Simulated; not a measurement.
# TlPO₃: geometry relaxation (part 1 of 2)

System: TlPO₃ (P4mm, 5 atoms in the cell).
Method: DFT PBE, scalar-relativistic, plane waves, PAW, no spin polarisation.

The structure was built on a prototype by a generator; it need not be a known phase. It belongs to a series of runs on one base structure; here: tetragonal perovskite type (P4mm, No. 99).

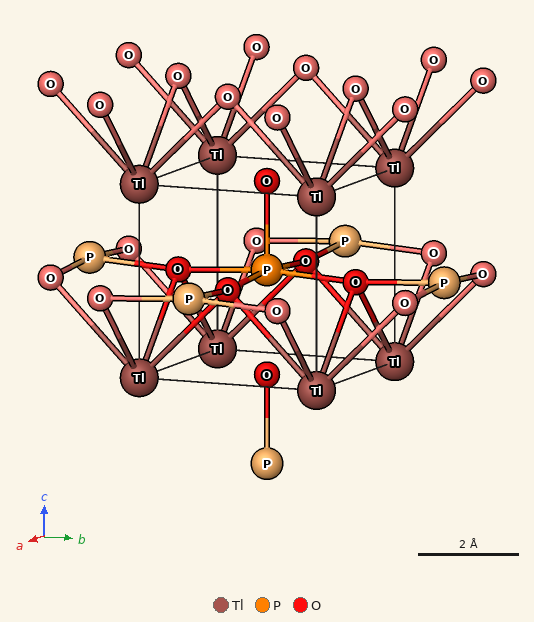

*The structure as given in the input (ball-and-stick view of the cell of the calculation, seen slightly off an axis; neighbours outside the cell are drawn fainter). An atom can appear more than once, as a periodic image.*

Input:
```yaml
crystal:
  lattice:
    - [3.8828281579, 0.0, 0.0]
    - [0.0, 3.8828281579, 0.0]
    - [0.0, 0.0, 3.9314851523]
  atoms:
    - { symbol: Tl, position: [0.0, 0.0, 0.0] }
    - { symbol: P, position: [0.5, 0.5, 0.515] }
    - { symbol: O, position: [0.5, 0.5, 0.975] }
    - { symbol: O, position: [0.0, 0.5, 0.485] }
    - { symbol: O, position: [0.5, 0.0, 0.485] }
basis:
  ecutwfc: 420
kpoints:
  mp_grid: { grid: [4, 4, 4] }
hamiltonian:
  xc: pbe
scf:
  occupations: { method: gaussian, width: 0.1 }
  lower_state_search: "off"
output:
  forces: true
  stress: true
  eigenvalues: true
relax:
  adjacent_minimum: "off"
  f_tol: 0.04
  max_steps: 70
  cell: { stress_tol: 0.4 }
```

Hardware: 1 thread of Arm Neoverse V2, 24 GiB of memory available, shared host.

Launch command:
```bash
dft run input.yaml --threads 1 --pin off --max-ram 2560MiB --backend cpu --events-out ev --progress --plain --runs-dir out
```

Log:
```
Engine: dft, aarch64-unknown-linux-gnu
Pseudopotentials: kind: paw
Pseudopotential: Tl, paw, valence charge 13, recommended cutoff 420 eV (normal), Tl.paw
Pseudopotential: P, paw, valence charge 5, recommended cutoff 420 eV (normal), P.paw
Pseudopotential: O, paw, valence charge 6, recommended cutoff 420 eV (normal), O.paw
Functional definition: PBE
  parameter kappa = 0.804
  parameter beta = 0.06672455060314922
  exchange = pbe_x(kappa = kappa, mu = beta*pi^2/3)
  correlation = pbe_c(beta = beta)
Crystal: 5 atoms, lattice volume = 59.272 Å³
Basis set: ecut = 420 eV, 1189 PW (Γ), exchange–correlation on 54×54×54 points (8 copies of the dense FFT grid, shifted against one another)
Bands: 23, of which v1, the nominal top of the filled ones, is band 18 counted from 1 (17 counted from 0)
Symmetry: 8 space group operations
Space group: P4mm (ITA 99), of the structure as read, at distance tolerance 3.9e-5 Å
k-points: 18 of 64 (time reversal used)
Non-local potential: Tl, projectors of the file, l = 0: 2, l = 1: 2, l = 2: 2, l = 3: 1
Non-local potential: P, projectors of the file, l = 0: 2, l = 1: 2, l = 2: 2
Non-local potential: O, projectors of the file, l = 0: 2, l = 1: 2, l = 2: 1
PAW form: soft (Blöchl's): semilocal exchange-correlation on the pseudo side does not see the compensation charge
PAW one-centre angular grid: Tl, 590 points (default); XC on 64 Gauss nodes
PAW one-centre angular grid: P, 110 points (default); XC on 64 Gauss nodes
PAW one-centre angular grid: O, 110 points (default); XC on 64 Gauss nodes
Initial density: superposition of atomic densities (neutral atoms: chi_scale 0, normalization atom), corrected by the library's trained network
Initial wavefunctions: pseudopotential atomic-orbital guess
Functional: x = pbe(κ = 0.804, μ = 0.2195149727645171), c = pbe(β = 0.06672455060314922)
SCF iter   1: F=—  HF=-13898.376074 eV  |F-HF|=—  |Δ(HF+E_count)|=         —  Δρ=6.77e-3  dr2=1.77e-2  ethr=1.77e-3  ⟨swp⟩=6.3  Hψ=2107  notcnv=0
preconditioner: auto → Kerker (q_TF=auto, 2.511 Å⁻¹)  [metal: Δε(μ)=0.068 eV  Ē_g=13.263 eV  σ=0.100 eV  W_gap=0.37  n_scr=18 (ndim 8)  ℏωp=28.9 eV  f_vac=0.000  D(μ)=4.58/eV (n_scr^D=56)]
SCF iter   2: F=—  HF=-13898.373370 eV  |F-HF|=—  |Δ(HF+E_count)|=   2.70e-3  Δρ=3.17e-3  dr2=4.53e-3  ethr=4.91e-5  ⟨swp⟩=2.3  Hψ=710  notcnv=0
SCF iter   3: F=—  HF=-13898.372427 eV  |F-HF|=—  |Δ(HF+E_count)|=   9.43e-4  Δρ=4.85e-4  dr2=2.61e-4  ethr=1.26e-5  ⟨swp⟩=2.6  Hψ=672  notcnv=0  defer=1
SCF iter   4: F=—  HF=-13898.372366 eV  |F-HF|=—  |Δ(HF+E_count)|=   6.12e-5  Δρ=1.47e-4  dr2=1.24e-5  ethr=7.24e-7  ⟨swp⟩=2.6  Hψ=671  notcnv=0  defer=1
SCF iter   5: F=—  HF=-13898.372430 eV  |F-HF|=—  |Δ(HF+E_count)|=   6.44e-5  Δρ=2.49e-5  dr2=5.46e-7  ethr=3.44e-8  ⟨swp⟩=2.6  Hψ=685  notcnv=0  defer=1
SCF iter   6: F=-13898.372430 eV  HF=-13898.372430 eV  |F-HF|=8.30e-9  |Δ(HF+E_count)|=   7.73e-9  Δρ=5.98e-6  dr2=2.47e-8  ethr=2.78e-10  ⟨swp⟩=8.9  Hψ=2167  notcnv=0
SCF 1 converged in 6 iterations: F = -13898.372430 eV  dr2 = 2.47e-8
  greatest PAW one-centre occupation: 0.969 electrons in one spin orbital (limit 2), on the Tl atom at site 0 (counted from 0), in its partial waves of l = 2
relax step   1: F+E_penalty+E_count = -13898.37243006 eV  Δ(F+E_penalty+E_count) = +0.000e0 eV  max|allowed force component| = 2.110e0 eV/Å  Δτ_max = 0.0000 Å  P = -9.876 GPa  Ω = 59.272 Å³  (6 SCF iters, dr2 threshold 1.00e-7 eV, accepted)
Crystal: 5 atoms, lattice volume = 56.914 Å³
Basis set: ecut = 420 eV, 1101 PW (Γ), exchange–correlation on 54×54×54 points (8 copies of the dense FFT grid, shifted against one another)
Initial density: handed on by an earlier stage of this run
Initial wavefunctions: those handed on with the density
iter 1 solved again at ethr=6.93e-5 eV; its pass at ethr=3.10e-3 eV (dr2=2.49e-2 eV) is discarded
SCF iter   1: F=—  HF=-13898.582430 eV  |F-HF|=—  |Δ(HF+E_count)|=         —  Δρ=8.15e-3  dr2=2.55e-2  ethr=6.93e-5  ⟨swp⟩=1.4  Hψ=2439  notcnv=0
preconditioner: auto → Resta (q_TF=auto, 2.528 Å⁻¹)  ε∞=5.6  [insulator: Δε(μ)=0.124 eV  Ē_g=13.697 eV  σ=0.100 eV  W_gap=0.50  n_scr=18 (ndim 8)  ℏωp=29.5 eV  f_vac=0.000  D(μ)=3.41/eV (n_scr^D=28)  ε∞_Penn≈5.6]
SCF iter   2: F=—  HF=-13898.576696 eV  |F-HF|=—  |Δ(HF+E_count)|=   5.73e-3  Δρ=3.69e-3  dr2=4.79e-3  ethr=6.93e-5  ⟨swp⟩=2.3  Hψ=699  notcnv=0
SCF iter   3: F=—  HF=-13898.575999 eV  |F-HF|=—  |Δ(HF+E_count)|=   6.97e-4  Δρ=7.82e-4  dr2=2.41e-4  ethr=1.33e-5  ⟨swp⟩=2.4  Hψ=734  notcnv=0
SCF iter   4: F=—  HF=-13898.576061 eV  |F-HF|=—  |Δ(HF+E_count)|=   6.18e-5  Δρ=1.17e-4  dr2=6.52e-6  ethr=6.71e-7  ⟨swp⟩=2.7  Hψ=729  notcnv=0
SCF iter   5: F=—  HF=-13898.576063 eV  |F-HF|=—  |Δ(HF+E_count)|=   1.80e-6  Δρ=3.81e-5  dr2=6.73e-7  ethr=1.81e-8  ⟨swp⟩=2.3  Hψ=628  notcnv=0
SCF iter   6: F=-13898.576063 eV  HF=-13898.576063 eV  |F-HF|=4.08e-9  |Δ(HF+E_count)|=   2.38e-7  Δρ=5.70e-6  dr2=1.75e-8  ethr=1.39e-9  ⟨swp⟩=6.6  Hψ=1858  notcnv=0
SCF 2 converged in 6 iterations: F = -13898.576063 eV  dr2 = 1.75e-8
  greatest PAW one-centre occupation: 0.970 electrons in one spin orbital (limit 2), on the Tl atom at site 0 (counted from 0), in its partial waves of l = 2
relax step   2: F+E_penalty+E_count = -13898.57606334 eV  Δ(F+E_penalty+E_count) = -2.036e-1 eV  max|allowed force component| = 2.312e0 eV/Å  Δτ_max = 0.0521 Å  P = -4.214 GPa  Ω = 56.914 Å³  energy of the carried Pulay correction = +1.010e-2 eV  (6 SCF iters, dr2 threshold 5.00e-7 eV, accepted)
[... from here on the SCF iterations and repeated set-up lines of each step are left out, up to the last step ...]
SCF 3 converged in 6 iterations: F = -13898.936145 eV  dr2 = 3.21e-7
relax step   3: F+E_penalty+E_count = -13898.93614518 eV  Δ(F+E_penalty+E_count) = -3.601e-1 eV  max|allowed force component| = 2.343e0 eV/Å  Δτ_max = 0.1690 Å  P = +15.445 GPa  Ω = 52.749 Å³  energy of the carried Pulay correction = +2.898e-2 eV  (6 SCF iters, dr2 threshold 5.00e-7 eV, accepted)
SCF 4 converged in 6 iterations: F = -13899.383129 eV  dr2 = 1.28e-7
relax step   4: F+E_penalty+E_count = -13899.38312901 eV  Δ(F+E_penalty+E_count) = -4.470e-1 eV  max|allowed force component| = 2.296e0 eV/Å  Δτ_max = 0.1026 Å  P = +9.872 GPa  Ω = 56.459 Å³  energy of the carried Pulay correction = +1.210e-2 eV  (6 SCF iters, dr2 threshold 5.00e-7 eV, accepted)
SCF 5 converged in 7 iterations: F = -13899.570415 eV  dr2 = 1.70e-7
relax step   5: F+E_penalty+E_count = -13899.57041547 eV  Δ(F+E_penalty+E_count) = -1.873e-1 eV  max|allowed force component| = 1.155e0 eV/Å  Δτ_max = 0.0301 Å  P = -3.343 GPa  Ω = 60.260 Å³  energy of the carried Pulay correction = -4.109e-3 eV  (7 SCF iters, dr2 threshold 5.00e-7 eV, accepted)
SCF 6 converged in 7 iterations: F = -13899.735083 eV  dr2 = 5.35e-8
relax step   6: F+E_penalty+E_count = -13899.73508327 eV  Δ(F+E_penalty+E_count) = -1.647e-1 eV  max|allowed force component| = 3.680e-1 eV/Å  Δτ_max = 0.0724 Å  P = -0.415 GPa  Ω = 60.405 Å³  energy of the carried Pulay correction = -4.710e-3 eV  (7 SCF iters, dr2 threshold 5.00e-7 eV, accepted)
SCF 7 converged in 7 iterations: F = -13899.820769 eV  dr2 = 5.11e-8
relax step   7: F+E_penalty+E_count = -13899.82076944 eV  Δ(F+E_penalty+E_count) = -8.569e-2 eV  max|allowed force component| = 3.823e-1 eV/Å  Δτ_max = 0.0422 Å  P = +0.390 GPa  Ω = 59.969 Å³  energy of the carried Pulay correction = -2.908e-3 eV  (7 SCF iters, dr2 threshold 5.00e-7 eV, accepted)
SCF 8 converged in 7 iterations: F = -13899.856367 eV  dr2 = 2.54e-8
relax step   8: F+E_penalty+E_count = -13899.85636688 eV  Δ(F+E_penalty+E_count) = -3.560e-2 eV  max|allowed force component| = 3.540e-1 eV/Å  Δτ_max = 0.0479 Å  P = +1.207 GPa  Ω = 59.021 Å³  energy of the carried Pulay correction = +1.057e-3 eV  (7 SCF iters, dr2 threshold 5.00e-7 eV, accepted)
SCF 9 converged in 6 iterations: F = -13899.861496 eV  dr2 = 2.13e-8
relax step   9: F+E_penalty+E_count = -13899.86149634 eV  Δ(F+E_penalty+E_count) = -5.129e-3 eV  max|allowed force component| = 1.811e-1 eV/Å  Δτ_max = 0.0186 Å  P = +0.003 GPa  Ω = 59.557 Å³  energy of the carried Pulay correction = -1.192e-3 eV  (6 SCF iters, dr2 threshold 5.00e-7 eV, accepted)
SCF 10 converged in 6 iterations: F = -13899.862360 eV  dr2 = 3.48e-9
relax step  10: F+E_penalty+E_count = -13899.86235978 eV  Δ(F+E_penalty+E_count) = -8.634e-4 eV  max|allowed force component| = 5.305e-2 eV/Å  Δτ_max = 0.0070 Å  P = -0.065 GPa  Ω = 59.602 Å³  energy of the carried Pulay correction = -1.381e-3 eV  (6 SCF iters, dr2 threshold 5.00e-7 eV, accepted)
SCF 11 converged in 6 iterations: F = -13899.862620 eV  dr2 = 1.02e-10
relax step  11: F+E_penalty+E_count = -13899.86261989 eV  Δ(F+E_penalty+E_count) = -2.601e-4 eV  max|allowed force component| = 1.025e-2 eV/Å  Δτ_max = 0.0005 Å  P = -0.037 GPa  Ω = 59.556 Å³  energy of the carried Pulay correction = -1.189e-3 eV  (6 SCF iters, dr2 threshold 1.76e-7 eV, accepted)
SCF 12 converged in 7 iterations: F = -13900.217967 eV  dr2 = 9.08e-10
relax step  12: F+E_penalty+E_count = -13900.21796689 eV  Δ(F+E_penalty+E_count) = -3.553e-1 eV  max|allowed force component| = 2.646e-1 eV/Å  Δτ_max = 0.0000 Å  P = +5.408 GPa  Ω = 59.556 Å³  stress off target by 1.45e1 GPa  SCF on the basis re-selected at this cell (its energy is not comparable with the rows above)  (7 SCF iters)
SCF 13 converged in 6 iterations: F = -13900.432977 eV  dr2 = 2.45e-8
relax step  13: F+E_penalty+E_count = -13900.43297739 eV  Δ(F+E_penalty+E_count) = -2.150e-1 eV  max|allowed force component| = 2.114e-1 eV/Å  Δτ_max = 0.0453 Å  P = +3.783 GPa  Ω = 61.171 Å³  energy of the carried Pulay correction = -6.859e-3 eV  (6 SCF iters, dr2 threshold 5.00e-7 eV, accepted)
SCF 14 converged in 6 iterations: F = -13900.636745 eV  dr2 = 2.33e-8
relax step  14: F+E_penalty+E_count = -13900.63674500 eV  Δ(F+E_penalty+E_count) = -2.038e-1 eV  max|allowed force component| = 2.630e-1 eV/Å  Δτ_max = 0.0362 Å  P = +3.912 GPa  Ω = 61.970 Å³  energy of the carried Pulay correction = -1.055e-2 eV  (6 SCF iters, dr2 threshold 5.00e-7 eV, accepted)
SCF 15 converged in 6 iterations: F = -13900.805550 eV  dr2 = 1.28e-7
relax step  15: F+E_penalty+E_count = -13900.80555002 eV  Δ(F+E_penalty+E_count) = -1.688e-1 eV  max|allowed force component| = 2.137e-1 eV/Å  Δτ_max = 0.0369 Å  P = +2.437 GPa  Ω = 63.309 Å³  energy of the carried Pulay correction = -1.805e-2 eV  (6 SCF iters, dr2 threshold 5.00e-7 eV, accepted)
SCF 16 converged in 7 iterations: F = -13900.923026 eV  dr2 = 3.86e-8
relax step  16: F+E_penalty+E_count = -13900.92302602 eV  Δ(F+E_penalty+E_count) = -1.175e-1 eV  max|allowed force component| = 1.043e-1 eV/Å  Δτ_max = 0.0302 Å  P = +0.951 GPa  Ω = 64.399 Å³  energy of the carried Pulay correction = -2.502e-2 eV  (7 SCF iters, dr2 threshold 5.00e-7 eV, accepted)
SCF 17 converged in 7 iterations: F = -13900.958552 eV  dr2 = 3.06e-8
relax step  17: F+E_penalty+E_count = -13900.95855206 eV  Δ(F+E_penalty+E_count) = -3.553e-2 eV  max|allowed force component| = 2.621e-1 eV/Å  Δτ_max = 0.0267 Å  P = -0.013 GPa  Ω = 65.004 Å³  energy of the carried Pulay correction = -2.905e-2 eV  (7 SCF iters, dr2 threshold 5.00e-7 eV, accepted)
SCF 18 converged in 4 iterations: F = -13900.958711 eV  dr2 = 4.71e-7
relax step  18: F+E_penalty+E_count = -13900.95871100 eV  Δ(F+E_penalty+E_count) = -1.589e-4 eV  max|allowed force component| = 2.210e-1 eV/Å  Δτ_max = 0.0016 Å  P = -0.040 GPa  Ω = 65.011 Å³  energy of the carried Pulay correction = -2.911e-2 eV  (4 SCF iters, dr2 threshold 5.00e-7 eV, accepted)
SCF 19 converged in 6 iterations: F = -13900.957552 eV  dr2 = 1.02e-7
relax step  19: F+E_penalty+E_count = -13900.95755228 eV  Δ(F+E_penalty+E_count) = +1.159e-3 eV  max|allowed force component| = 4.951e-1 eV/Å  Δτ_max = 0.0118 Å  P = -0.694 GPa  Ω = 64.954 Å³  energy of the carried Pulay correction = -2.872e-2 eV  (6 SCF iters, dr2 threshold 5.00e-7 eV, rejected (line search))
SCF 20 converged in 7 iterations: F = -13900.960118 eV  dr2 = 2.87e-9
relax step  20: F+E_penalty+E_count = -13900.96011826 eV  Δ(F+E_penalty+E_count) = -1.407e-3 eV  max|allowed force component| = 1.312e-2 eV/Å  Δτ_max = 0.0031 Å  P = -0.170 GPa  Ω = 64.968 Å³  energy of the carried Pulay correction = -2.880e-2 eV  (7 SCF iters, accepted)
SCF 21 converged in 5 iterations: F = -13900.961067 eV  dr2 = 3.42e-8
relax step  21: F+E_penalty+E_count = -13900.96106709 eV  Δ(F+E_penalty+E_count) = -9.488e-4 eV  max|allowed force component| = 3.539e-3 eV/Å  Δτ_max = 0.0019 Å  P = -0.003 GPa  Ω = 64.884 Å³  energy of the carried Pulay correction = -2.818e-2 eV  (5 SCF iters, dr2 threshold 5.00e-7 eV, accepted)
SCF 22 converged in 8 iterations: F = -13901.157643 eV  dr2 = 1.08e-9
relax step  22: F+E_penalty+E_count = -13901.15764318 eV  Δ(F+E_penalty+E_count) = -1.966e-1 eV  max|allowed force component| = 8.973e-2 eV/Å  Δτ_max = 0.0000 Å  P = +2.554 GPa  Ω = 64.884 Å³  stress off target by 7.30e0 GPa  SCF on the basis re-selected at this cell (its energy is not comparable with the rows above)  (8 SCF iters)
SCF 23 converged in 6 iterations: F = -13901.212605 eV  dr2 = 4.65e-7
relax step  23: F+E_penalty+E_count = -13901.21260486 eV  Δ(F+E_penalty+E_count) = -5.496e-2 eV  max|allowed force component| = 7.752e-2 eV/Å  Δτ_max = 0.0179 Å  P = +1.511 GPa  Ω = 65.945 Å³  energy of the carried Pulay correction = -4.060e-3 eV  (6 SCF iters, dr2 threshold 5.00e-7 eV, accepted)
SCF 24 converged in 7 iterations: F = -13901.231652 eV  dr2 = 4.95e-8
relax step  24: F+E_penalty+E_count = -13901.23165234 eV  Δ(F+E_penalty+E_count) = -1.905e-2 eV  max|allowed force component| = 7.814e-2 eV/Å  Δτ_max = 0.0214 Å  P = +0.367 GPa  Ω = 67.323 Å³  energy of the carried Pulay correction = -1.016e-2 eV  (7 SCF iters, dr2 threshold 5.00e-7 eV, accepted)
SCF 25 converged in 6 iterations: F = -13901.231071 eV  dr2 = 5.74e-8
relax step  25: F+E_penalty+E_count = -13901.23107115 eV  Δ(F+E_penalty+E_count) = +5.812e-4 eV  max|allowed force component| = 3.215e-2 eV/Å  Δτ_max = 0.0114 Å  P = -0.163 GPa  Ω = 67.607 Å³  energy of the carried Pulay correction = -1.155e-2 eV  (6 SCF iters, dr2 threshold 4.24e-7 eV, accepted)
SCF 26 converged in 6 iterations: F = -13901.248930 eV  dr2 = 8.24e-10
relax step  26: F+E_penalty+E_count = -13901.24892967 eV  Δ(F+E_penalty+E_count) = -1.786e-2 eV  max|allowed force component| = 3.470e-2 eV/Å  Δτ_max = 0.0000 Å  P = -0.008 GPa  Ω = 67.607 Å³  stress off target by 5.34e-1 GPa  SCF on the basis re-selected at this cell (its energy is not comparable with the rows above)  (6 SCF iters)
SCF 27 converged in 5 iterations: F = -13901.249350 eV  dr2 = 1.78e-7
relax step  27: F+E_penalty+E_count = -13901.24935015 eV  Δ(F+E_penalty+E_count) = -4.205e-4 eV  max|allowed force component| = 4.379e-2 eV/Å  Δτ_max = 0.0044 Å  P = -0.068 GPa  Ω = 67.839 Å³  energy of the carried Pulay correction = -7.681e-4 eV  (5 SCF iters, dr2 threshold 5.00e-7 eV, accepted)
SCF 28 converged in 6 iterations: F = -13901.249299 eV  dr2 = 1.34e-8
relax step  28: F+E_penalty+E_count = -13901.24929908 eV  Δ(F+E_penalty+E_count) = +5.107e-5 eV  max|allowed force component| = 3.103e-2 eV/Å  Δτ_max = 0.0068 Å  P = +0.003 GPa  Ω = 67.895 Å³  energy of the carried Pulay correction = -9.558e-4 eV  (6 SCF iters, dr2 threshold 1.20e-7 eV, accepted)
iter 1 solved again at ethr=1.87e-7 eV; its pass at ethr=3.10e-3 eV (dr2=6.73e-5 eV) is discarded
SCF iter   1: F=—  HF=-13901.250594 eV  |F-HF|=—  |Δ(HF+E_count)|=         —  Δρ=9.90e-5  dr2=4.33e-7  ethr=1.87e-7  ⟨swp⟩=3.7  Hψ=3569  notcnv=0
preconditioner: auto → none  [insulator: Δε(μ)=0.556 eV  Ē_g=14.251 eV  σ=0.100 eV  W_gap=1.00  n_scr=16 (ndim 8)  ℏωp=27.0 eV  f_vac=0.027  D(μ)=0.00/eV (n_scr^D=0)  ε∞_Penn≈4.6]
SCF iter   2: F=—  HF=-13901.250582 eV  |F-HF|=—  |Δ(HF+E_count)|=   1.19e-5  Δρ=4.90e-5  dr2=1.30e-7  ethr=1.20e-9  ⟨swp⟩=2.0  Hψ=744  notcnv=0
SCF iter   3: F=—  HF=-13901.250600 eV  |F-HF|=—  |Δ(HF+E_count)|=   1.73e-5  Δρ=1.85e-5  dr2=3.62e-8  ethr=3.61e-10  ⟨swp⟩=2.0  Hψ=734  notcnv=0
SCF iter   4: F=-13901.250602 eV  HF=-13901.250602 eV  |F-HF|=6.11e-9  |Δ(HF+E_count)|=   2.39e-6  Δρ=1.19e-6  dr2=1.80e-10  ethr=8.89e-12  ⟨swp⟩=4.9  Hψ=2156  notcnv=0
SCF 29 converged in 4 iterations: F = -13901.250602 eV  dr2 = 1.80e-10
relax step  29: F+E_penalty+E_count = -13901.25060216 eV  Δ(F+E_penalty+E_count) = -1.303e-3 eV  max|allowed force component| = 3.067e-2 eV/Å  Δτ_max = 0.0000 Å  P = +0.010 GPa  Ω = 67.895 Å³  stress off target by 1.65e-1 GPa  SCF on the basis re-selected at this cell (its energy is not comparable with the rows above)  (4 SCF iters)
```

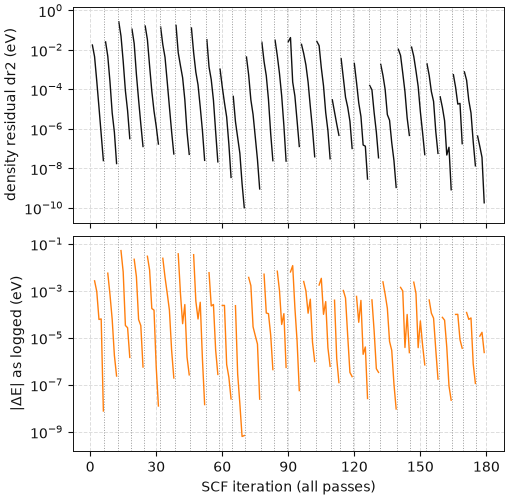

*Convergence of the self-consistent field: density residual dr2 and size of the energy change against the SCF iteration. The dotted lines part the SCF passes of the relaxation: geometry steps, rejected trials and re-solves on a re-selected basis.*

The 29 passes take 4 to 8 iterations each, 179 in all.

Cost: the PBE cell relaxation behind this (5 atoms in its input) took 92 s (wall time) on one thread of Arm Neoverse V2. The machine was shared, and the program was a development build.
